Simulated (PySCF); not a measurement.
**C₄H₁₀O₂: NMR shielding calculation**

System: C₄H₁₀O₂.
Method: GIAO PBE0/pcSseg-1 NMR shielding, non-relativistic, gas phase (PySCF 2.14.0).

The geometry comes from this level: PBE0-D3(BJ)/def2-SVP. Figures and captions count atoms from 1; the log counts them from 0 in places.

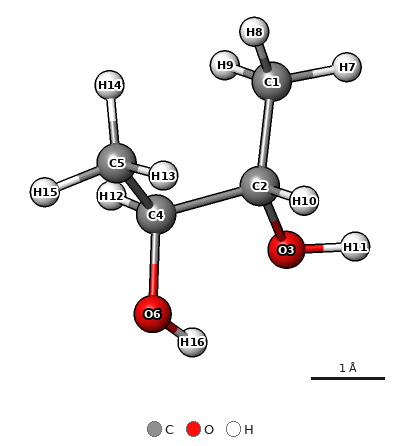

Fig. 1: The input geometry (ball-and-stick view, seen at a tilt; atoms are numbered from 1 in the order of the input). Bond lengths as drawn: C–C 1.51 to 1.53 Å, C–H 1.10 to 1.11 Å, C–O 1.40 to 1.42 Å and H–O 0.96 to 0.97 Å.

**Input file**
```
{"job": {"xc": "PBE0", "basis": "pcSseg-1", "kind": "nmr", "pop": false}, "charge": 0, "multiplicity": 1}
C     -1.319436     0.853108     0.664782
C     -0.693733    -0.282184    -0.121158
O     -1.199094    -1.538143     0.301605
C      0.820849    -0.403568     0.045798
C      1.587978     0.777239    -0.507058
O      1.261578    -1.559455    -0.613183
H     -2.415806     0.840550     0.559009
H     -0.966942     1.833540     0.312646
H     -1.082103     0.755386     1.735446
H     -0.888652    -0.144571    -1.204435
H     -2.117480    -1.612326     0.026804
H      1.013165    -0.482149     1.139047
H      1.345568     0.931256    -1.570363
H      1.373713     1.702161     0.047151
H      2.665938     0.574600    -0.434020
H      0.606858    -2.236501    -0.393480
```

The first line tells a small driver script what to run in PySCF; the rest is the geometry in Å.

Machine: 1 CPU thread, shared host.

Run as:
```bash
OMP_NUM_THREADS=1 python <driver script> task.json out
```

**What the program printed**
```
coarse grid: 12720 points
cycle   1  E = -308.3185678709  dE =  6.238e-01  |g| = 8.329e-01  |ddm| = 3.267e+00
cycle   2  E = -308.2174059247  dE =  1.012e-01  |g| = 1.136e+00  |ddm| = 1.624e+00
cycle   3  E = -308.4461240909  dE = -2.287e-01  |g| = 9.155e-02  |ddm| = 1.062e+00
cycle   4  E = -308.4476393726  dE = -1.515e-03  |g| = 3.618e-02  |ddm| = 9.196e-02
cycle   5  E = -308.4479532318  dE = -3.139e-04  |g| = 4.150e-03  |ddm| = 3.228e-02
cycle   6  E = -308.4479566344  dE = -3.403e-06  |g| = 7.398e-04  |ddm| = 3.818e-03
final grid: 120968 points
cycle   7  E = -308.5047057129  dE = -3.452e-05  |g| = 1.155e-02  |ddm| = 2.472e-02
cycle   8  E = -308.5046804443  dE =  2.527e-05  |g| = 1.636e-02  |ddm| = 1.974e-02
cycle   9  E = -308.5047326117  dE = -5.217e-05  |g| = 1.010e-03  |ddm| = 1.198e-02
cycle  10  E = -308.5047328151  dE = -2.034e-07  |g| = 2.066e-04  |ddm| = 9.792e-04
cycle  11  E = -308.5047328241  dE = -9.011e-09  |g| = 3.824e-05  |ddm| = 2.043e-04
cycle  12  E = -308.5047328244  dE = -3.199e-10  |g| = 1.048e-05  |ddm| = 4.830e-05
```

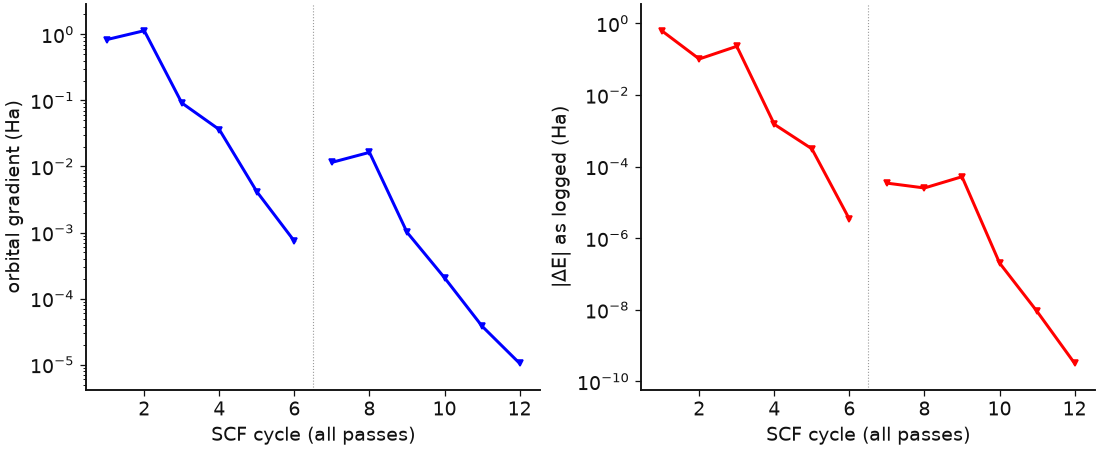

Fig. 2: Convergence of the self-consistent field: orbital gradient and size of the energy change against the SCF cycle. The dotted line marks the change from a coarse to the final integration grid. The first 6 cycles use a coarse grid, the final grid takes over at cycle 7, and the field converges after 12 cycles in all.

```
converged SCF energy = -308.5047328244

GIAO shielding tensors (ppm)
atom      isotropic    diamagn.    paramagn.     s11        s22        s33       span
  0 C      162.930     248.535     -85.605    147.000    157.287    184.502     37.502
  1 C      108.807     245.818    -137.010     90.614     99.408    136.401     45.787
  2 O      275.846     389.266    -113.420    243.682    272.964    310.892     67.210
  3 C      112.055     244.270    -132.215     95.005    101.090    140.070     45.065
  4 C      164.766     247.705     -82.939    151.457    158.306    184.534     33.077
  5 O      284.863     389.922    -105.059    256.777    287.345    310.467     53.690
  6 H       30.256      29.607       0.649     26.439     27.891     36.437      9.998
  7 H       30.178      30.455      -0.277     24.986     29.591     35.957     10.971
  8 H       30.211      30.039       0.172     26.751     28.376     35.506      8.755
  9 H       28.203      32.336      -4.133     25.535     27.460     31.614      6.079
 10 H       30.859      32.417      -1.559     21.985     26.949     43.642     21.657
 11 H       27.944      31.250      -3.306     25.205     27.091     31.536      6.331
 12 H       30.426      29.751       0.675     26.969     28.511     35.799      8.829
 13 H       30.421      30.119       0.303     25.552     29.684     36.028     10.476
 14 H       29.770      28.175       1.596     25.688     27.283     36.340     10.651
 15 H       28.534      32.898      -4.364     16.891     28.726     39.985     23.094
```

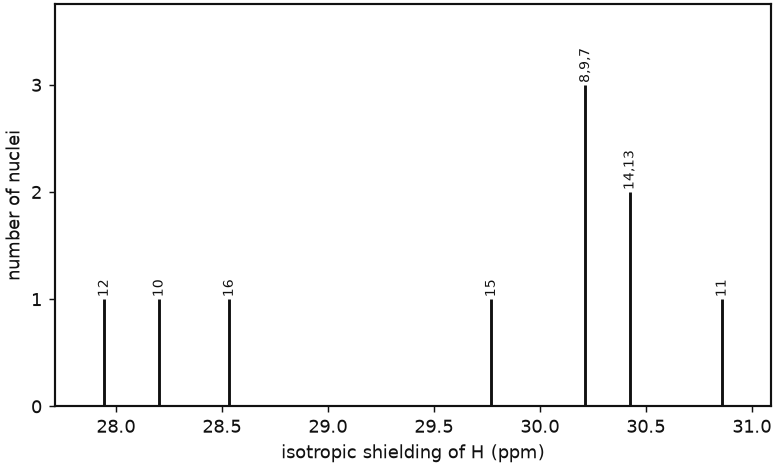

Fig. 3: Isotropic shieldings of the hydrogen nuclei in this fixed geometry, labelled by atom number; shielding grows to the right, so chemical shift grows to the left. The least shielded is H12 (27.9 ppm), the most shielded H11 (30.9 ppm).

**Summary**

| quantity | value |
| --- | --- |
| outcome | converged |
| total energy | −308.504733 hartree |
| HOMO | −7.46 eV |
| LUMO | 1.08 eV |
| dipole moment | 2.75 D |
| isotropic shielding, C | 108.8 to 164.8 ppm |
| isotropic shielding, O | 275.8 to 284.9 ppm |
| isotropic shielding, H | 27.9 to 30.9 ppm |
| wall time | 10 s |
| peak memory | 0.89 GiB |

Hardware: one thread of Arm Neoverse V2. The machine was shared with other jobs.
